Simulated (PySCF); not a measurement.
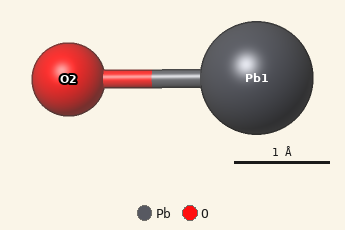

*The starting structure (ball-and-stick view, seen on its broad side; atoms are numbered from 1 in the order of the input). Sticks mark near contacts.*

## Geometry relaxation, with input and output: PbO

PbO, computed with RHF/sbkjc, optimize (PySCF 2.14.0).

Figures and captions count atoms from 1; the log counts them from 0 in places.

Input file:
```python
from pyscf import gto, scf
from pyscf.geomopt.geometric_solver import optimize

mol = gto.M(
    atom='Pb 0 0 0; O 0 0 1.995',
    basis='sbkjc',
    ecp={'Pb': 'sbkjc', 'O': 'sbkjc'},
    charge=0,
    spin=0,
    verbose=4,
)
mf = scf.RHF(mol)
mf.kernel()
mol_eq = optimize(mf, maxsteps=30)
print('optimised geometry (angstrom)')
print(mol_eq.tostring('raw'))
print('orbital energies (hartree):', mf.mo_energy[..., max(0, mol.nelec[1]-3):mol.nelec[0]+3].round(4))
```

Launched with:
```bash
python input.py
```

Output:
```
PySCF version 2.14.0

[INPUT] verbose = 4
[INPUT] num. atoms = 2
[INPUT] num. electrons = 10
[INPUT] charge = 0
[INPUT] spin (= nelec alpha-beta = 2S) = 0
[INPUT] symmetry False subgroup None
[INPUT] Mole.unit = angstrom
[INPUT] Symbol           X                Y                Z      unit          X                Y                Z       unit  Magmom
[INPUT]  1 Pb     0.000000000000   0.000000000000   0.000000000000 AA    0.000000000000   0.000000000000   0.000000000000 Bohr   0.0
[INPUT]  2 O      0.000000000000   0.000000000000   1.995000000000 AA    0.000000000000   0.000000000000   3.770003618507 Bohr   0.0

nuclear repulsion = 6.36604163512782
number of shells = 8
number of NR pGTOs = 36
number of NR cGTOs = 16
basis = sbkjc
ecp = {'Pb': 'sbkjc', 'O': 'sbkjc'}

******** <class 'pyscf.scf.hf.RHF'> ********
method = RHF
initial guess = minao
damping factor = 0
level_shift factor = 0
DIIS = <class 'pyscf.scf.diis.CDIIS'>
diis_start_cycle = 1
diis_space = 8
diis_damp = 0
SCF conv_tol = 1e-09
SCF conv_tol_grad = None
SCF max_cycles = 50
direct_scf = True
direct_scf_tol = 1e-13
Set gradient conv threshold to 3.16228e-05
Initial guess from minao.
init E= -17.6558987377492
  HOMO = -0.113732629614901  LUMO = 0.0141966013175555  gap/eV = 3.48113
cycle= 1 E= -18.6883655141559  delta_E= -1.03  |g|= 1.04  |ddm|= 2.62
  HOMO = -0.49637476778818  LUMO = -0.0411074557639911  gap/eV = 12.38845
cycle= 2 E= -18.5533822667435  delta_E= 0.135  |g|= 1.28  |ddm|=  1.6
  HOMO = -0.372363614351986  LUMO = -0.0145534506705521  gap/eV = 9.73651
cycle= 3 E= -18.9858177582311  delta_E= -0.432  |g|= 0.12  |ddm|= 0.96
  HOMO = -0.372359241858734  LUMO = -0.00569902215676834  gap/eV = 9.97733
cycle= 4 E= -18.9907817347407  delta_E= -0.00496  |g|= 0.0319  |ddm|= 0.17
  HOMO = -0.369238561746662  LUMO = -0.00343156508384526  gap/eV = 9.95412
cycle= 5 E= -18.9916835916988  delta_E= -0.000902  |g|= 0.015  |ddm|= 0.082
  HOMO = -0.358511944680776  LUMO = -0.00405067640827867  gap/eV = 9.64538
cycle= 6 E= -18.99215515743  delta_E= -0.000472  |g|= 0.00429  |ddm|= 0.101
  HOMO = -0.357525093120247  LUMO = -0.00368391069571332  gap/eV = 9.62851
cycle= 7 E= -18.9921673974198  delta_E= -1.22e-05  |g|= 0.000523  |ddm|= 0.0134
  HOMO = -0.357554609140622  LUMO = -0.00373729259904593  gap/eV = 9.62786
cycle= 8 E= -18.9921676109692  delta_E= -2.14e-07  |g|= 8.65e-05  |ddm|= 0.00179
  HOMO = -0.357517605511472  LUMO = -0.00373765032886708  gap/eV = 9.62684
cycle= 9 E= -18.9921676143574  delta_E= -3.39e-09  |g|= 6.74e-06  |ddm|= 0.000212
  HOMO = -0.357518905299829  LUMO = -0.00373814287969901  gap/eV = 9.62686
cycle= 10 E= -18.9921676144062  delta_E= -4.88e-11  |g|= 3.02e-06  |ddm|= 3.28e-05
  HOMO = -0.357519844066351  LUMO = -0.00373819334034578  gap/eV = 9.62689
Extra cycle  E= -18.9921676144039  delta_E= 2.26e-12  |g|= 4.33e-06  |ddm|= 5.84e-06
converged SCF energy = -18.9921676144039
Create scanner for <class 'pyscf.grad.rhf.Gradients'>
Create scanner for <class 'pyscf.scf.hf.RHF'>
input.py

Current date and time:

#|     Arguments passed to driver run_optimizer():      |#
customengine              <pyscf.geomopt.geometric_solver.PySCFEngine object>
logIni                    [file]
maxiter                   30
----------------------------------------------------------
Custom engine selected.
Bonds will be generated from interatomic distances less than 1.20 times sum of covalent radii
6 internal coordinates being used (instead of 6 Cartesians)
Internal coordinate system (atoms numbered from 1):
Distance 1-2
Translation-X 1-2
Translation-Y 1-2
Translation-Z 1-2
Rotation-A 1-2
Rotation-B 1-2
Rotation-C 1-2
<class 'geometric.internal.Distance'> : 1
<class 'geometric.internal.TranslationX'> : 1
<class 'geometric.internal.TranslationY'> : 1
<class 'geometric.internal.TranslationZ'> : 1
<class 'geometric.internal.RotationA'> : 1
<class 'geometric.internal.RotationB'> : 1
<class 'geometric.internal.RotationC'> : 1
> ===== Optimization Info: ====
> Job type: Energy minimization
> Maximum number of optimization cycles: 30
> Initial / maximum trust radius (Angstrom): 0.100 / 0.300
> Convergence Criteria:
> Will converge when all 5 criteria are reached:
>  |Delta-E| < 1.00e-06
>  RMS-Grad  < 3.00e-04
>  Max-Grad  < 4.50e-04
>  RMS-Disp  < 1.20e-03
>  Max-Disp  < 1.80e-03
> === End Optimization Info ===

Geometry optimization cycle 1
Cartesian coordinates (Angstrom)
 Atom        New coordinates             dX        dY        dZ
  Pb   0.000000   0.000000   0.000000    0.000000  0.000000  0.000000
   O   0.000000   0.000000   1.995000    0.000000  0.000000  0.000000

WARN: Mole.unit (angstrom) is changed to Bohr

New geometry
   1 Pb     0.000000000000   0.000000000000   0.000000000000 AA    0.000000000000   0.000000000000   0.000000000000 Bohr
   2 O      0.000000000000   0.000000000000   1.995000000000 AA    0.000000000000   0.000000000000   3.770003618507 Bohr

******** <class 'pyscf.scf.hf.RHF_Scanner'> ********
method = RHF_Scanner
initial guess = minao
damping factor = 0
level_shift factor = 0
DIIS = <class 'pyscf.scf.diis.CDIIS'>
diis_start_cycle = 1
diis_space = 8
diis_damp = 0
SCF conv_tol = 1e-09
SCF conv_tol_grad = None
SCF max_cycles = 50
direct_scf = True
direct_scf_tol = 1e-13
Set gradient conv threshold to 3.16228e-05
init E= -18.9921676144039
  HOMO = -0.357518327566298  LUMO = -0.00373805690257669  gap/eV = 9.62685
cycle= 1 E= -18.9921676143985  delta_E= 5.39e-12  |g|= 6.36e-06  |ddm|= 8.32e-06
  HOMO = -0.357520511163324  LUMO = -0.00373824535033097  gap/eV = 9.62691
Extra cycle  E= -18.9921676143868  delta_E= 1.17e-11  |g|= 9.35e-06  |ddm|= 1.21e-05
converged SCF energy = -18.9921676143868

******** <class 'pyscf.grad.rhf.Gradients_Scanner'> for <class 'pyscf.scf.hf.RHF_Scanner'> ********
unit = Eh/Bohr
--------------- RHF_Scanner gradients ---------------
         x                y                z
0 Pb    -0.0000000000    -0.0000000000    -0.0571750508
1 O     0.0000000000     0.0000000000     0.0571750508
----------------------------------------------
cycle 1: E = -18.9921676144  dE = -18.9922  norm(grad) = 0.0808577
Step    0 : Gradient = 5.718e-02/5.718e-02 (rms/max) Energy = -18.9921676144
Hessian Eigenvalues: 5.00000e-02 5.00000e-02 5.00000e-02 ... 5.00000e-02 5.00000e-02 1.52636e-01

Geometry optimization cycle 2
Cartesian coordinates (Angstrom)
 Atom        New coordinates             dX        dY        dZ
  Pb   0.000000   0.000000   0.099110    0.000000  0.000000  0.099110
   O  -0.000000  -0.000000   1.895890   -0.000000 -0.000000 -0.099110
New geometry
   1 Pb     0.000000000000   0.000000000000   0.099110489552 AA    0.000000000000   0.000000000000   0.187291681325 Bohr
   2 O     -0.000000000000  -0.000000000000   1.895889510448 AA   -0.000000000000  -0.000000000000   3.582711937182 Bohr

******** <class 'pyscf.scf.hf.RHF_Scanner'> ********
method = RHF_Scanner
initial guess = minao
damping factor = 0
level_shift factor = 0
DIIS = <class 'pyscf.scf.diis.CDIIS'>
diis_start_cycle = 1
diis_space = 8
diis_damp = 0
SCF conv_tol = 1e-09
SCF conv_tol_grad = None
SCF max_cycles = 50
direct_scf = True
direct_scf_tol = 1e-13
Set gradient conv threshold to 3.16228e-05
init E= -19.0495964557714
  HOMO = -0.343697621916  LUMO = 0.0242336384366693  gap/eV = 10.01192
cycle= 1 E= -18.9897741109554  delta_E= 0.0598  |g|= 0.0274  |ddm|= 0.256
  HOMO = -0.367455065803049  LUMO = 0.0104923279362225  gap/eV = 10.28447
cycle= 2 E= -18.9902082382005  delta_E= -0.000434  |g|= 0.0161  |ddm|= 0.0541
  HOMO = -0.371721171622054  LUMO = 0.0101362455321071  gap/eV = 10.39087
cycle= 3 E= -18.9903192074341  delta_E= -0.000111  |g|= 0.0113  |ddm|= 0.0274
  HOMO = -0.37189019635389  LUMO = 0.0103969624508389  gap/eV = 10.40256
cycle= 4 E= -18.9904095355824  delta_E= -9.03e-05  |g|= 0.00441  |ddm|= 0.0242
  HOMO = -0.37390537310125  LUMO = 0.0104849292202619  gap/eV = 10.45979
cycle= 5 E= -18.9904313701355  delta_E= -2.18e-05  |g|= 0.000678  |ddm|= 0.0194
  HOMO = -0.374190792900419  LUMO = 0.0104723779325452  gap/eV = 10.46722
cycle= 6 E= -18.9904317560382  delta_E= -3.86e-07  |g|= 4.7e-05  |ddm|= 0.00247
  HOMO = -0.374184811048306  LUMO = 0.0104749696417321  gap/eV = 10.46713
cycle= 7 E= -18.9904317586591  delta_E= -2.62e-09  |g|= 6.75e-06  |ddm|= 0.000197
  HOMO = -0.374182408709015  LUMO = 0.0104762842819587  gap/eV = 10.46710
cycle= 8 E= -18.9904317587133  delta_E= -5.42e-11  |g|= 1.28e-06  |ddm|= 2.64e-05
  HOMO = -0.374182267328814  LUMO = 0.0104762315546633  gap/eV = 10.46709
Extra cycle  E= -18.9904317587134  delta_E= -9.24e-14  |g|= 1.4e-06  |ddm|= 2.4e-06
converged SCF energy = -18.9904317587134

******** <class 'pyscf.grad.rhf.Gradients_Scanner'> for <class 'pyscf.scf.hf.RHF_Scanner'> ********
unit = Eh/Bohr
--------------- RHF_Scanner gradients ---------------
         x                y                z
0 Pb    -0.0000000000    -0.0000000000     0.0866477908
1 O     0.0000000000     0.0000000000    -0.0866477908
----------------------------------------------
cycle 2: E = -18.9904317587  dE = 0.00173586  norm(grad) = 0.122538
Step    1 : Displace = 9.911e-02/9.911e-02 (rms/max) Trust = 1.000e-01 (=) Grad = 8.665e-02/8.665e-02 (rms/max) E (change) = -18.9904317587 (+1.736e-03) Quality = -0.162
Hessian Eigenvalues: 5.00000e-02 5.00000e-02 5.00000e-02 ... 5.00000e-02 5.00000e-02 3.83954e-01

Geometry optimization cycle 3
Cartesian coordinates (Angstrom)
 Atom        New coordinates             dX        dY        dZ
  Pb   0.000000   0.000000   0.049555    0.000000  0.000000 -0.049555
   O  -0.000000  -0.000000   1.945445   -0.000000 -0.000000  0.049555
New geometry
   1 Pb     0.000000000000   0.000000000000   0.049555244776 AA    0.000000000000   0.000000000000   0.093645840662 Bohr
   2 O     -0.000000000000  -0.000000000000   1.945444755224 AA   -0.000000000000  -0.000000000000   3.676357777845 Bohr

******** <class 'pyscf.scf.hf.RHF_Scanner'> ********
method = RHF_Scanner
initial guess = minao
damping factor = 0
level_shift factor = 0
DIIS = <class 'pyscf.scf.diis.CDIIS'>
diis_start_cycle = 1
diis_space = 8
diis_damp = 0
SCF conv_tol = 1e-09
SCF conv_tol_grad = None
SCF max_cycles = 50
direct_scf = True
direct_scf_tol = 1e-13
Set gradient conv threshold to 3.16228e-05
init E= -18.961384784013
  HOMO = -0.38396880476772  LUMO = -0.00492739373437661  gap/eV = 10.31424
cycle= 1 E= -18.9978133858835  delta_E= -0.0364  |g|= 0.012  |ddm|= 0.138
  HOMO = -0.370003057176796  LUMO = 0.00337078115972468  gap/eV = 10.16002
cycle= 2 E= -18.9979086200206  delta_E= -9.52e-05  |g|= 0.00466  |ddm|= 0.0245
  HOMO = -0.368730995624351  LUMO = 0.00342930104174904  gap/eV = 10.12700
cycle= 3 E= -18.9979357014425  delta_E= -2.71e-05  |g|= 0.00291  |ddm|= 0.0145
  HOMO = -0.368777868545752  LUMO = 0.00333742638479308  gap/eV = 10.12577
cycle= 4 E= -18.9979432248948  delta_E= -7.52e-06  |g|= 0.00245  |ddm|= 0.00629
  HOMO = -0.367685291740499  LUMO = 0.00330162052268586  gap/eV = 10.09507
cycle= 5 E= -18.9979491199661  delta_E= -5.9e-06  |g|= 0.000373  |ddm|= 0.00996
  HOMO = -0.367460805716727  LUMO = 0.00332229886977094  gap/eV = 10.08952
cycle= 6 E= -18.9979492971815  delta_E= -1.77e-07  |g|= 4.22e-05  |ddm|= 0.00186
  HOMO = -0.367460799038585  LUMO = 0.00331957465725958  gap/eV = 10.08945
cycle= 7 E= -18.997949298223  delta_E= -1.04e-09  |g|= 8.05e-06  |ddm|= 0.000105
  HOMO = -0.367463128554259  LUMO = 0.00331927000084476  gap/eV = 10.08950
cycle= 8 E= -18.9979492982637  delta_E= -4.07e-11  |g|= 6.48e-07  |ddm|= 2.51e-05
  HOMO = -0.367462958073312  LUMO = 0.00331922674817744  gap/eV = 10.08950
Extra cycle  E= -18.9979492982637  delta_E= 1.07e-14  |g|= 7.84e-07  |ddm|= 1.25e-06
converged SCF energy = -18.9979492982637

******** <class 'pyscf.grad.rhf.Gradients_Scanner'> for <class 'pyscf.scf.hf.RHF_Scanner'> ********
unit = Eh/Bohr
--------------- RHF_Scanner gradients ---------------
         x                y                z
0 Pb     0.0000000000     0.0000000000    -0.0003758940
1 O    -0.0000000000    -0.0000000000     0.0003758940
----------------------------------------------
cycle 3: E = -18.9979492983  dE = -0.00751754  norm(grad) = 0.000531594
Step    2 : Displace = 4.956e-02/4.956e-02 (rms/max) Trust = 4.956e-02 (-) Grad = 3.759e-04/3.759e-04 (rms/max) E (change) = -18.9979492983 (-7.518e-03) Quality = 0.792
Hessian Eigenvalues: 5.00000e-02 5.00000e-02 5.00000e-02 ... 5.00000e-02 5.00000e-02 4.64643e-01

Geometry optimization cycle 4
Cartesian coordinates (Angstrom)
 Atom        New coordinates             dX        dY        dZ
  Pb  -0.000000   0.000000   0.049769   -0.000000 -0.000000  0.000214
   O   0.000000  -0.000000   1.945231    0.000000  0.000000 -0.000214
New geometry
   1 Pb    -0.000000000000   0.000000000000   0.049769295909 AA   -0.000000000000   0.000000000000   0.094050338681 Bohr
   2 O      0.000000000000  -0.000000000000   1.945230704090 AA    0.000000000000  -0.000000000000   3.675953279826 Bohr

******** <class 'pyscf.scf.hf.RHF_Scanner'> ********
method = RHF_Scanner
initial guess = minao
damping factor = 0
level_shift factor = 0
DIIS = <class 'pyscf.scf.diis.CDIIS'>
diis_start_cycle = 1
diis_space = 8
diis_damp = 0
SCF conv_tol = 1e-09
SCF conv_tol_grad = None
SCF max_cycles = 50
direct_scf = True
direct_scf_tol = 1e-13
Set gradient conv threshold to 3.16228e-05
init E= -18.9980912483861
  HOMO = -0.367427949597648  LUMO = 0.00338468562794816  gap/eV = 10.09033
cycle= 1 E= -18.997949477  delta_E= 0.000142  |g|= 5.14e-05  |ddm|= 0.000552
  HOMO = -0.367487729618437  LUMO = 0.0033495991023622  gap/eV = 10.09100
cycle= 2 E= -18.9979494789118  delta_E= -1.91e-09  |g|= 2.09e-05  |ddm|= 0.000109
  HOMO = -0.367492272927982  LUMO = 0.00334962365459689  gap/eV = 10.09112
cycle= 3 E= -18.9979494795491  delta_E= -6.37e-10  |g|= 9.93e-06  |ddm|= 7.06e-05
  HOMO = -0.367493974655827  LUMO = 0.00334985989623113  gap/eV = 10.09117
Extra cycle  E= -18.9979494796815  delta_E= -1.32e-10  |g|= 7.58e-06  |ddm|= 2.45e-05
converged SCF energy = -18.9979494796815

******** <class 'pyscf.grad.rhf.Gradients_Scanner'> for <class 'pyscf.scf.hf.RHF_Scanner'> ********
unit = Eh/Bohr
--------------- RHF_Scanner gradients ---------------
         x                y                z
0 Pb    -0.0000000000     0.0000000000    -0.0000711672
1 O     0.0000000000    -0.0000000000     0.0000711672
----------------------------------------------
cycle 4: E = -18.9979494797  dE = -1.81418e-07  norm(grad) = 0.000100646
```

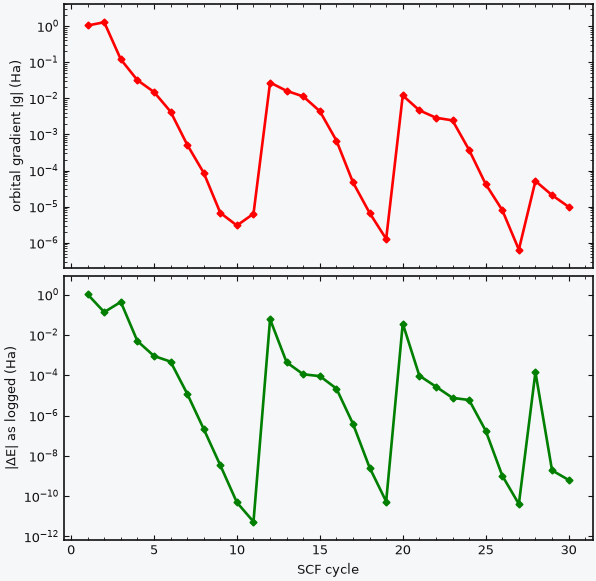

*Convergence of the self-consistent field: orbital gradient |g| and size of the energy change against the SCF cycle.*

All cycles printed in the log are drawn one after another.

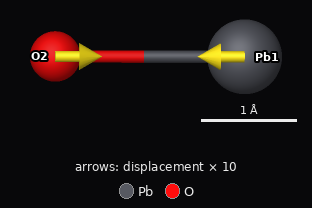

*The starting structure with the displacements as yellow arrows, magnified 10 times (ball-and-stick view, seen on its broad side). The two geometries are laid on each other by the best rigid fit.*

The largest moves after the best rigid fit, 0.050 Å, are those of Pb1 and O2. By element the largest moves are Pb 0.050 Å, O 0.050 Å. Distances before and after: Pb1–O2 1.995 → 1.895 Å. (Atoms are counted from 1 in the order of the input.)

```
Step    3 : Displace = 2.141e-04/2.141e-04 (rms/max) Trust = 7.008e-02 (+) Grad = 7.117e-05/7.117e-05 (rms/max) E (change) = -18.9979494797 (-1.814e-07) Quality = 1.193
Hessian Eigenvalues: 5.00000e-02 5.00000e-02 5.00000e-02 ... 5.00000e-02 5.00000e-02 4.64643e-01
Converged! =D

    #| If this code has benefited your research, please support us by citing: |#
    #| Wang, L.-P.; Song, C.C. (2016) "Geometry optimization made simple with |#
    #| translation and rotation coordinates", J. Chem, Phys. 144, 214108.     |#
    #|                                     |#
optimised geometry (angstrom)
Pb         -0.00000000        0.00000000        0.04976930
O           0.00000000       -0.00000000        1.94523070
orbital energies (hartree): [-0.3728 -0.3728 -0.3575 -0.0037 -0.0037  0.0829]
```

Results in brief:

- outcome: converged
- SCF energy at the first geometry: −18.992168 hartree
- hardware: 1 CPU thread, shared host
- wall time: 1.8 s
